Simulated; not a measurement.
## Current against voltage: C4, between Au atomic chains

Aim: the current at finite bias, with the potential solved under it.

Main program and level: unnamed code; DFT PBE, plane waves, PAW; relaxation of a junction, electrodes held but for their tips, in the first sound run; inputs show where later runs differ.

## Step 1: Set-up

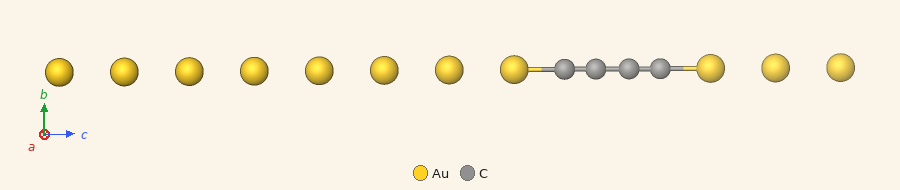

Start, viewed in part; gold yellow, carbon grey. Drawn is a stretch of 31 Å of the 86 Å that the atoms span along c, seen along the normal of the bc plane.

The cell holds 36 atoms: 32 Au and 4 C. Its edges and angles: a = 6.000 Å, b = 6.000 Å, c = 99.858 Å, α = 90.0°, β = 90.0°, γ = 90.0°. Electrodes: Au atomic chain; the apex atoms were set 7.858 Å apart. Regions: lower lead, 16 atoms (16 Au); bridge, 4 atoms (4 C); upper lead, 16 atoms (16 Au). Vacuum lies along a, b and c.

## Step 2: Relaxation of the scattering region

The bridge and the electrodes' tips relax, while 28 atoms stay at the lead's spacing, so that the ends still repeat as a lead. The cutoff is set under the files' recommended one to save time.

File input.yaml:

```yaml
crystal:
  lattice:
    - [6.0, 0.0, 0.0]
    - [0.0, 6.0, 0.0]
    - [0.0, 0.0, 99.858]
  atoms:
    - { symbol: Au, position: [0.5, 0.5, 0.0] }
    - { symbol: Au, position: [0.5, 0.5, 0.026036973] }
    - { symbol: Au, position: [0.5, 0.5, 0.052073945] }
    - { symbol: Au, position: [0.5, 0.5, 0.078110918] }
    - { symbol: Au, position: [0.5, 0.5, 0.10414789] }
    - { symbol: Au, position: [0.5, 0.5, 0.130184863] }
    - { symbol: Au, position: [0.5, 0.5, 0.156221835] }
    - { symbol: Au, position: [0.5, 0.5, 0.182258808] }
    - { symbol: Au, position: [0.5, 0.5, 0.20829578] }
    - { symbol: Au, position: [0.5, 0.5, 0.234332753] }
    - { symbol: Au, position: [0.5, 0.5, 0.260369725] }
    - { symbol: Au, position: [0.5, 0.5, 0.286406698] }
    - { symbol: Au, position: [0.5, 0.5, 0.31244367] }
    - { symbol: Au, position: [0.5, 0.5, 0.338480643] }
    - { symbol: Au, position: [0.5, 0.5, 0.364517615] }
    - { symbol: Au, position: [0.5, 0.5, 0.390554588] }
    - { symbol: C, position: [0.5, 0.5, 0.410723227] }
    - { symbol: C, position: [0.5, 0.5, 0.423241002] }
    - { symbol: C, position: [0.5, 0.5, 0.436559915] }
    - { symbol: C, position: [0.5, 0.5, 0.44907769] }
    - { symbol: Au, position: [0.5, 0.5, 0.46924633] }
    - { symbol: Au, position: [0.5, 0.5, 0.495283302] }
    - { symbol: Au, position: [0.5, 0.5, 0.521320275] }
    - { symbol: Au, position: [0.5, 0.5, 0.547357247] }
    - { symbol: Au, position: [0.5, 0.5, 0.57339422] }
    - { symbol: Au, position: [0.5, 0.5, 0.599431192] }
    - { symbol: Au, position: [0.5, 0.5, 0.625468165] }
    - { symbol: Au, position: [0.5, 0.5, 0.651505137] }
    - { symbol: Au, position: [0.5, 0.5, 0.67754211] }
    - { symbol: Au, position: [0.5, 0.5, 0.703579082] }
    - { symbol: Au, position: [0.5, 0.5, 0.729616055] }
    - { symbol: Au, position: [0.5, 0.5, 0.755653027] }
    - { symbol: Au, position: [0.5, 0.5, 0.78169] }
    - { symbol: Au, position: [0.5, 0.5, 0.807726972] }
    - { symbol: Au, position: [0.5, 0.5, 0.833763945] }
    - { symbol: Au, position: [0.5, 0.5, 0.859800917] }
kpoints:
  mp_grid: { grid: [1, 1, 1] }
scf:
  occupations: { method: fermi_dirac, width: 0.1 }
hamiltonian:
  xc: pbe
relax:
  constraints:
    - { sites: [0, 1, 2, 3, 4, 5, 6, 7, 8, 9, 10, 11, 12, 13, 22, 23, 24, 25, 26, 27, 28, 29, 30, 31, 32, 33, 34, 35] }
  f_tol: 0.07
  max_steps: 30
basis:
  ecutwfc: "340 eV"
```

Launch:

```bash
> dft run input.yaml --threads 4 --pin off --max-ram 16384MiB --backend cpu --events-out ev --progress --plain --runs-dir out
```

Numbers of over 12 decimals in the logs are rounded to 6 here.

What it wrote:

```text
Warning: basis.ecutwfc = 340 eV is below the records' recommended 420 eV, and the density's cutoff is lower with it unless basis.ecutrho_ratio is high enough to keep the records' density cutoff: compare with a run at a higher cutoff
Engine: dft, x86_64-unknown-linux-gnu
Pseudopotentials: kind: paw
Pseudopotential: Au, paw, valence charge 19, recommended cutoff 420 eV (normal), Au.paw
Pseudopotential: C, paw, valence charge 4, recommended cutoff 420 eV (normal), C.paw
Functional definition: PBE
  parameter kappa = 0.804
  parameter beta = 0.066725
  exchange = pbe_x(kappa = kappa, mu = beta*pi^2/3)
  correlation = pbe_c(beta = beta)
Crystal: 36 atoms, lattice volume = 3594.888 Å³
Basis set: ecut = 340 eV, 50953 PW (Γ), exchange–correlation on 80×80×1250 points (8 copies of the dense FFT grid, shifted against one another)
Bands: 375, of which v1, the nominal top of the filled ones, is band 312 counted from 1 (311 counted from 0)
Symmetry: 16 space group operations
Space group: P4/mmm (ITA 123), of the structure as read, at distance tolerance 1.5e-4 Å
k-points: 1
Non-local potential: Au, projectors of the file, l = 0: 3, l = 1: 2, l = 2: 2, l = 3: 1
Non-local potential: C, projectors of the file, l = 0: 2, l = 1: 2, l = 2: 1
PAW form: soft (Blöchl's): semilocal exchange-correlation on the pseudo side does not see the compensation charge
PAW one-centre angular grid: Au, 590 points (default); XC on 64 Gauss nodes
PAW one-centre angular grid: C, 110 points (default); XC on 64 Gauss nodes
Initial density: superposition of atomic densities (neutral atoms: chi_scale 0, normalization atom), corrected by the library's trained network
Initial wavefunctions: pseudopotential atomic-orbital guess
Functional: x = pbe(κ = 0.804, μ = 0.219515), c = pbe(β = 0.066725)
SCF iter   1: F=—  HF=-421732.380305 eV  |F-HF|=—  |Δ(HF+E_count)|=         —  Δρ=4.15e-3  dr2=2.23e1  ethr=1.77e-3  ⟨swp⟩=9.0  Hψ=1681  notcnv=0  defer=5
preconditioner: auto → LDOS  [metal: Δε(μ)=0.376 eV  Ē_g=6.662 eV  σ=0.100 eV  W_gap=0.49  n_scr=464 (ndim 8)  ℏωp=11.9 eV  f_vac=0.651  D(μ)=46.31/eV (n_scr^D=232)  β→1.0]
SCF iter   2: F=—  HF=-421732.454836 eV  |F-HF|=—  |Δ(HF+E_count)|=   7.45e-2  Δρ=6.94e-3  dr2=8.80e1  ethr=1.77e-3  ⟨swp⟩=2.0  Hψ=436  notcnv=0  defer=22  recentre
SCF iter   3: F=—  HF=-421732.215017 eV  |F-HF|=—  |Δ(HF+E_count)|=   2.40e-1  Δρ=2.80e-3  dr2=1.15e1  ethr=1.77e-3  ⟨swp⟩=2.0  Hψ=331  notcnv=0  defer=22
SCF iter   4: F=—  HF=-421732.141060 eV  |F-HF|=—  |Δ(HF+E_count)|=   7.40e-2  Δρ=8.14e-4  dr2=4.24e-1  ethr=1.77e-3  ⟨swp⟩=1.0  Hψ=432  notcnv=0  defer=16
SCF iter   5: F=—  HF=-421732.132141 eV  |F-HF|=—  |Δ(HF+E_count)|=   8.92e-3  Δρ=5.07e-4  dr2=4.33e-1  ethr=6.79e-5  ⟨swp⟩=1.0  Hψ=329  notcnv=0  defer=23
SCF iter   6: F=—  HF=-421732.131173 eV  |F-HF|=—  |Δ(HF+E_count)|=   9.68e-4  Δρ=2.01e-4  dr2=4.01e-2  ethr=6.79e-5  ⟨swp⟩=1.0  Hψ=329  notcnv=0  defer=23
SCF iter   7: F=—  HF=-421732.129716 eV  |F-HF|=—  |Δ(HF+E_count)|=   1.46e-3  Δρ=9.36e-5  dr2=7.31e-3  ethr=6.43e-6  ⟨swp⟩=2.0  Hψ=415  notcnv=0  defer=23
SCF iter   8: F=—  HF=-421732.129758 eV  |F-HF|=—  |Δ(HF+E_count)|=   4.20e-5  Δρ=4.52e-5  dr2=1.51e-3  ethr=1.17e-6  ⟨swp⟩=2.0  Hψ=500  notcnv=0  defer=23
SCF iter   9: F=—  HF=-421732.129773 eV  |F-HF|=—  |Δ(HF+E_count)|=   1.43e-5  Δρ=1.90e-5  dr2=1.31e-4  ethr=2.42e-7  ⟨swp⟩=1.0  Hψ=329  notcnv=0  defer=23
SCF iter  10: F=-421732.129768 eV  HF=-421732.129774 eV  |F-HF|=5.92e-6  |Δ(HF+E_count)|=   8.99e-7  Δρ=8.73e-6  dr2=8.84e-6  ethr=1.60e-8  ⟨swp⟩=3.0  Hψ=1065  notcnv=0
smearing: bands 311 to 312 share 2.586 electrons (they would hold 2.000 with every lower band full and every higher one empty; bands counted from 0; each is filled to between 0.6466 and 0.6466 of a full level; at each k-point the levels lie within 6.7e-11 eV, against a smearing width of 0.1000 eV). The entropy term TS of this state is 1.5976 eV
SCF 1 converged in 10 iterations: F = -421732.129768 eV  dr2 = 8.84e-6
  greatest PAW one-centre occupation: 1.001 electrons in one spin orbital (limit 2), on the Au atom at site 20 (counted from 0), in its partial waves of l = 0
relax step   1: F+E_penalty+E_count = -421732.12976763 eV  Δ(F+E_penalty+E_count) = +0.000e0 eV  max|allowed force component| = 2.013e0 eV/Å  Δτ_max = 0.0000 Å  (10 SCF iters, dr2 threshold 1.00e-4 eV, accepted)
Initial density: handed on by an earlier stage of this run
Initial wavefunctions: those handed on with the density
iter 1 solved again at ethr=1.96e-3 eV; its pass at ethr=3.10e-3 eV (dr2=1.22e1 eV) is discarded
SCF iter   1: F=—  HF=-421732.367525 eV  |F-HF|=—  |Δ(HF+E_count)|=         —  Δρ=3.19e-3  dr2=1.12e1  ethr=1.96e-3  ⟨swp⟩=1.0  Hψ=1114  notcnv=0  defer=46
preconditioner: auto → LDOS  [metal: Δε(μ)=0.049 eV  Ē_g=6.548 eV  σ=0.100 eV  W_gap=0.12  n_scr=464 (ndim 8)  ℏωp=11.9 eV  f_vac=0.650  D(μ)=43.89/eV (n_scr^D=198)  β→1.0]
SCF iter   2: F=—  HF=-421732.301028 eV  |F-HF|=—  |Δ(HF+E_count)|=   6.65e-2  Δρ=7.67e-4  dr2=1.21e-1  ethr=1.79e-3  ⟨swp⟩=1.0  Hψ=329  notcnv=0  defer=46
SCF iter   3: F=—  HF=-421732.317044 eV  |F-HF|=—  |Δ(HF+E_count)|=   1.60e-2  Δρ=6.67e-4  dr2=2.69e-2  ethr=1.94e-5  ⟨swp⟩=2.0  Hψ=612  notcnv=0  defer=46
SCF iter   4: F=—  HF=-421732.310337 eV  |F-HF|=—  |Δ(HF+E_count)|=   6.71e-3  Δρ=2.98e-4  dr2=8.03e-3  ethr=4.32e-6  ⟨swp⟩=2.0  Hψ=715  notcnv=0  defer=46
SCF iter   5: F=—  HF=-421732.310957 eV  |F-HF|=—  |Δ(HF+E_count)|=   6.20e-4  Δρ=2.10e-4  dr2=2.79e-3  ethr=1.29e-6  ⟨swp⟩=2.0  Hψ=513  notcnv=0  defer=46
SCF iter   6: F=—  HF=-421732.310981 eV  |F-HF|=—  |Δ(HF+E_count)|=   2.49e-5  Δρ=1.01e-4  dr2=1.46e-3  ethr=4.47e-7  ⟨swp⟩=2.0  Hψ=612  notcnv=0  defer=46
SCF iter   7: F=—  HF=-421732.311075 eV  |F-HF|=—  |Δ(HF+E_count)|=   9.37e-5  Δρ=6.02e-5  dr2=5.67e-4  ethr=2.33e-7  ⟨swp⟩=2.0  Hψ=511  notcnv=0  defer=46
SCF iter   8: F=—  HF=-421732.311042 eV  |F-HF|=—  |Δ(HF+E_count)|=   3.36e-5  Δρ=2.83e-5  dr2=1.33e-4  ethr=9.08e-8  ⟨swp⟩=2.0  Hψ=511  notcnv=0  defer=46
SCF iter   9: F=-421732.311029 eV  HF=-421732.311019 eV  |F-HF|=1.02e-5  |Δ(HF+E_count)|=   2.29e-5  Δρ=1.32e-5  dr2=2.31e-5  ethr=1.60e-8  ⟨swp⟩=2.0  Hψ=1143  notcnv=0
smearing: bands 311 to 312 share 2.601 electrons (they would hold 2.000 with every lower band full and every higher one empty; bands counted from 0; each is filled to between 0.6503 and 0.6503 of a full level; at each k-point the levels lie within 5.8e-11 eV, against a smearing width of 0.1000 eV). The entropy term TS of this state is 1.5949 eV
SCF 2 converged in 9 iterations: F = -421732.311029 eV  dr2 = 2.31e-5
relax step   2: F+E_penalty+E_count = -421732.31102888 eV  Δ(F+E_penalty+E_count) = -1.813e-1 eV  max|allowed force component| = 7.105e-1 eV/Å  Δτ_max = 0.0729 Å  (9 SCF iters, dr2 threshold 1.00e-4 eV, accepted)
SCF iter   1: F=—  HF=-421732.335714 eV  |F-HF|=—  |Δ(HF+E_count)|=         —  Δρ=1.36e-3  dr2=2.91e0  ethr=8.75e-4  ⟨swp⟩=2.0  Hψ=450  notcnv=0  defer=46
preconditioner: auto → LDOS  [insulator: Δε(μ)=0.367 eV  Ē_g=6.695 eV  σ=0.100 eV  W_gap=0.54  n_scr=464 (ndim 8)  ℏωp=11.9 eV  f_vac=0.650  D(μ)=45.64/eV (n_scr^D=232)  ε∞_Penn≈4.1  β→1.0]
SCF iter   2: F=—  HF=-421732.321042 eV  |F-HF|=—  |Δ(HF+E_count)|=   1.47e-2  Δρ=3.16e-4  dr2=1.47e-2  ethr=4.67e-4  ⟨swp⟩=1.0  Hψ=432  notcnv=0  defer=46
SCF iter   3: F=—  HF=-421732.324475 eV  |F-HF|=—  |Δ(HF+E_count)|=   3.43e-3  Δρ=2.30e-4  dr2=5.56e-3  ethr=2.36e-6  ⟨swp⟩=2.0  Hψ=612  notcnv=0  defer=46
SCF iter   4: F=—  HF=-421732.323451 eV  |F-HF|=—  |Δ(HF+E_count)|=   1.02e-3  Δρ=1.23e-4  dr2=1.02e-3  ethr=8.91e-7  ⟨swp⟩=2.0  Hψ=612  notcnv=0  defer=46
SCF iter   5: F=—  HF=-421732.323789 eV  |F-HF|=—  |Δ(HF+E_count)|=   3.38e-4  Δρ=6.63e-5  dr2=3.33e-4  ethr=1.64e-7  ⟨swp⟩=2.0  Hψ=513  notcnv=0  defer=46
SCF iter   6: F=—  HF=-421732.323811 eV  |F-HF|=—  |Δ(HF+E_count)|=   2.26e-5  Δρ=3.86e-5  dr2=2.76e-4  ethr=5.33e-8  ⟨swp⟩=2.0  Hψ=515  notcnv=0  defer=46
SCF iter   7: F=—  HF=-421732.323813 eV  |F-HF|=—  |Δ(HF+E_count)|=   1.46e-6  Δρ=2.22e-5  dr2=7.70e-5  ethr=4.42e-8  ⟨swp⟩=2.0  Hψ=345  notcnv=0  defer=46
SCF iter   8: F=-421732.323790 eV  HF=-421732.323804 eV  |F-HF|=1.39e-5  |Δ(HF+E_count)|=   9.12e-6  Δρ=1.14e-5  dr2=2.11e-5  ethr=5.06e-9  ⟨swp⟩=4.0  Hψ=1161  notcnv=0
smearing: bands 311 to 312 share 2.617 electrons (they would hold 2.000 with every lower band full and every higher one empty; bands counted from 0; each is filled to between 0.6543 and 0.6543 of a full level; at each k-point the levels lie within 2.4e-11 eV, against a smearing width of 0.1000 eV). The entropy term TS of this state is 1.5939 eV
SCF 3 converged in 8 iterations: F = -421732.323790 eV  dr2 = 2.11e-5
relax step   3: F+E_penalty+E_count = -421732.32378964 eV  Δ(F+E_penalty+E_count) = -1.276e-2 eV  max|allowed force component| = 7.801e-2 eV/Å  Δτ_max = 0.0224 Å  (8 SCF iters, dr2 threshold 3.15e-5 eV, accepted)
SCF iter   1: F=—  HF=-421732.325628 eV  |F-HF|=—  |Δ(HF+E_count)|=         —  Δρ=8.56e-5  dr2=4.43e-3  ethr=8.78e-5  ⟨swp⟩=1.0  Hψ=440  notcnv=0  defer=46
preconditioner: auto → LDOS  [insulator: Δε(μ)=0.368 eV  Ē_g=6.695 eV  σ=0.100 eV  W_gap=0.53  n_scr=464 (ndim 8)  ℏωp=11.9 eV  f_vac=0.650  D(μ)=46.80/eV (n_scr^D=240)  ε∞_Penn≈4.1  β→1.0]
SCF iter   2: F=—  HF=-421732.325651 eV  |F-HF|=—  |Δ(HF+E_count)|=   2.37e-5  Δρ=3.61e-5  dr2=6.35e-5  ethr=7.10e-7  ⟨swp⟩=2.0  Hψ=434  notcnv=0  defer=46
SCF iter   3: F=—  HF=-421732.324106 eV  |F-HF|=—  |Δ(HF+E_count)|=   1.55e-3  Δρ=2.82e-5  dr2=8.13e-5  ethr=1.02e-8  ⟨swp⟩=3.0  Hψ=930  notcnv=0  defer=46
SCF iter   4: F=—  HF=-421732.324097 eV  |F-HF|=—  |Δ(HF+E_count)|=   9.62e-6  Δρ=1.76e-5  dr2=1.92e-5  ethr=1.02e-8  ⟨swp⟩=2.0  Hψ=612  notcnv=0  defer=46
SCF iter   5: F=—  HF=-421732.324097 eV  |F-HF|=—  |Δ(HF+E_count)|=   5.63e-7  Δρ=9.68e-6  dr2=9.21e-6  ethr=3.08e-9  ⟨swp⟩=2.0  Hψ=515  notcnv=0  defer=46
SCF iter   6: F=—  HF=-421732.324098 eV  |F-HF|=—  |Δ(HF+E_count)|=   4.90e-7  Δρ=4.13e-6  dr2=3.95e-6  ethr=1.48e-9  ⟨swp⟩=2.0  Hψ=612  notcnv=0  defer=46
SCF iter   7: F=—  HF=-421732.324098 eV  |F-HF|=—  |Δ(HF+E_count)|=   1.47e-7  Δρ=1.79e-6  dr2=4.77e-7  ethr=6.33e-10  ⟨swp⟩=2.0  Hψ=511  notcnv=0  defer=46
SCF iter   8: F=—  HF=-421732.324098 eV  |F-HF|=—  |Δ(HF+E_count)|=   2.26e-8  Δρ=9.73e-7  dr2=1.36e-7  ethr=7.64e-11  ⟨swp⟩=2.0  Hψ=513  notcnv=0  defer=46
SCF iter   9: F=-421732.324098 eV  HF=-421732.324098 eV  |F-HF|=8.73e-9  |Δ(HF+E_count)|=   4.31e-9  Δρ=5.72e-7  dr2=3.57e-8  ethr=1.60e-11  ⟨swp⟩=4.0  Hψ=1129  notcnv=0
smearing: bands 311 to 312 share 2.613 electrons (they would hold 2.000 with every lower band full and every higher one empty; bands counted from 0; each is filled to between 0.6532 and 0.6532 of a full level; at each k-point the levels lie within 4.6e-12 eV, against a smearing width of 0.1000 eV). The entropy term TS of this state is 1.5940 eV
SCF 4 converged in 9 iterations: F = -421732.324098 eV  dr2 = 3.57e-8
relax step   4: F+E_penalty+E_count = -421732.32409753 eV  Δ(F+E_penalty+E_count) = -3.079e-4 eV  max|allowed force component| = 2.262e-2 eV/Å  Δτ_max = 0.0031 Å  (9 SCF iters, accepted)
SCF converged after 9 iterations
Free energy (F): -421732.324098 eV
Harris-Foulkes:  -421732.324098 eV  (|F-HF|=8.73e-9)
Internal energy: -421730.730058 eV  (E = F + TS)
E sigma→0 (E₀):  -421731.527078 eV
Entropy (-TS):   -1.594040 eV (-44.279 meV/atom)
Fermi energy:    -2.456537 eV
--- Per-component energies (eV) ---
  E_band       = -19233.702344
  E_kinetic    = 19716.226109
  E_local      = -325054.275767  (includes V_loc(G=0)·N_el)
  E_nonlocal   = 2501.388311
  E_hartree    = 152098.935851
  E_xc         = -7411.300966
  E_vxc        = -8930.111887  (∫ρ·V_xc dr)
  E_paw        = -311043.584481  (= ΣΔE_a)
  E_vpaw       = -11664.918852  (= ΣTr[D̂ρ^β])
  E_aug_tail   = 0.118777  (compensation charges beyond the density's cutoff)
  E_ewald      = 47461.762106
  E_smearing   = -1.594040  (= −TS)
  E_closure    = -0.000000  (closes the sum)
  Σ components = -421732.324098   (vs F -421732.324098, Δ=0.00e0)
--- Forces (eV/Å), atoms counted from 1 ---
  atom   1  Au     0.00000000     0.00000000     0.46327683
  atom   2  Au     0.00000000    -0.00000000    -0.41357977
  atom   3  Au    -0.00000000    -0.00000000     0.10635820
  atom   4  Au    -0.00000000     0.00000000    -0.01214677
  atom   5  Au    -0.00000000    -0.00000000    -0.01979373
  atom   6  Au     0.00000000     0.00000000     0.02991471
  atom   7  Au    -0.00000000     0.00000000    -0.03439304
  atom   8  Au    -0.00000000    -0.00000000     0.02578296
  atom   9  Au     0.00000000     0.00000000    -0.00763037
  atom  10  Au    -0.00000000    -0.00000000    -0.01299494
  atom  11  Au     0.00000000     0.00000000     0.04182894
  atom  12  Au    -0.00000000    -0.00000000    -0.08998871
  atom  13  Au     0.00000000    -0.00000000     0.13221006
  atom  14  Au     0.00000000     0.00000000     0.09228305
  atom  15  Au     0.00000000     0.00000000     0.00199545
  atom  16  Au    -0.00000000    -0.00000000    -0.00170863
  atom  17  C      0.00000000    -0.00000000    -0.01021067
  atom  18  C     -0.00000000     0.00000000     0.02261886
  atom  19  C     -0.00000000     0.00000000    -0.02261886
  atom  20  C      0.00000000     0.00000000     0.01021067
  atom  21  Au    -0.00000000     0.00000000     0.00170863
  atom  22  Au     0.00000000     0.00000000    -0.00199545
  atom  23  Au     0.00000000     0.00000000    -0.09228305
  atom  24  Au     0.00000000    -0.00000000    -0.13221006
  atom  25  Au    -0.00000000     0.00000000     0.08998871
  atom  26  Au     0.00000000     0.00000000    -0.04182894
  atom  27  Au    -0.00000000    -0.00000000     0.01299494
  atom  28  Au     0.00000000     0.00000000     0.00763037
  atom  29  Au    -0.00000000    -0.00000000    -0.02578296
  atom  30  Au    -0.00000000     0.00000000     0.03439304
  atom  31  Au     0.00000000     0.00000000    -0.02991471
  atom  32  Au    -0.00000000    -0.00000000     0.01979373
  atom  33  Au    -0.00000000     0.00000000     0.01214677
  atom  34  Au    -0.00000000     0.00000000    -0.10635820
  atom  35  Au     0.00000000     0.00000000     0.41357977
  atom  36  Au     0.00000000    -0.00000000    -0.46327683
  max |Σ_I F_I| component: 5.55e-17 eV/Å
--- Relaxed structure (4 steps of the walk, 4 accepted, 0 SCFs on fresh bases) ---
  F+E_penalty+E_count = -421732.32409753 eV   max|allowed force component| = 2.262e-2 eV/Å
  atoms:
    - { symbol: Au, position: [0.5, 0.5, 2.2222219459061246e-10] }
    - { symbol: Au, position: [0.5, 0.5, 0.026037] }
    - { symbol: Au, position: [0.5, 0.5, 0.052074] }
    - { symbol: Au, position: [0.5, 0.5, 0.078111] }
    - { symbol: Au, position: [0.5, 0.5, 0.104148] }
    - { symbol: Au, position: [0.5, 0.5, 0.130185] }
    - { symbol: Au, position: [0.5, 0.5, 0.156222] }
    - { symbol: Au, position: [0.5, 0.5, 0.182259] }
    - { symbol: Au, position: [0.5, 0.5, 0.208296] }
    - { symbol: Au, position: [0.5, 0.5, 0.234333] }
    - { symbol: Au, position: [0.5, 0.5, 0.260370] }
    - { symbol: Au, position: [0.5, 0.5, 0.286407] }
    - { symbol: Au, position: [0.5, 0.5, 0.312444] }
    - { symbol: Au, position: [0.5, 0.5, 0.338481] }
    - { symbol: Au, position: [0.5, 0.5, 0.365239] }
    - { symbol: Au, position: [0.5, 0.5, 0.391477] }
    - { symbol: C, position: [0.5, 0.5, 0.410621] }
    - { symbol: C, position: [0.5, 0.5, 0.423239] }
    - { symbol: C, position: [0.5, 0.5, 0.436562] }
    - { symbol: C, position: [0.5, 0.5, 0.449180] }
    - { symbol: Au, position: [0.5, 0.5, 0.468323] }
    - { symbol: Au, position: [0.5, 0.5, 0.494562] }
    - { symbol: Au, position: [0.5, 0.5, 0.521320] }
    - { symbol: Au, position: [0.5, 0.5, 0.547357] }
    - { symbol: Au, position: [0.5, 0.5, 0.573394] }
    - { symbol: Au, position: [0.5, 0.5, 0.599431] }
    - { symbol: Au, position: [0.5, 0.5, 0.625468] }
    - { symbol: Au, position: [0.5, 0.5, 0.651505] }
    - { symbol: Au, position: [0.5, 0.5, 0.677542] }
    - { symbol: Au, position: [0.5, 0.5, 0.703579] }
    - { symbol: Au, position: [0.5, 0.5, 0.729616] }
    - { symbol: Au, position: [0.5, 0.5, 0.755653] }
    - { symbol: Au, position: [0.5, 0.5, 0.781690] }
    - { symbol: Au, position: [0.5, 0.5, 0.807727] }
    - { symbol: Au, position: [0.5, 0.5, 0.833764] }
    - { symbol: Au, position: [0.5, 0.5, 0.859801] }
```

Elapsed: 39 s, on 4 threads of Intel Xeon Platinum 8488C (Sapphire Rapids), shared host; peak memory 3 GiB; 2.4 min of CPU time.

(Part 1 of 2 ends here.)

[Logs are printed without paths, hosts, clocks, repeated set-up lines and the standing remarks that a program may print on its own settings, such as how far it seeks lower states.]

[Hosts, paths, dates, database ids (printed as entryN), source tags and the programs' standing remarks are cut or masked in the printed files.]
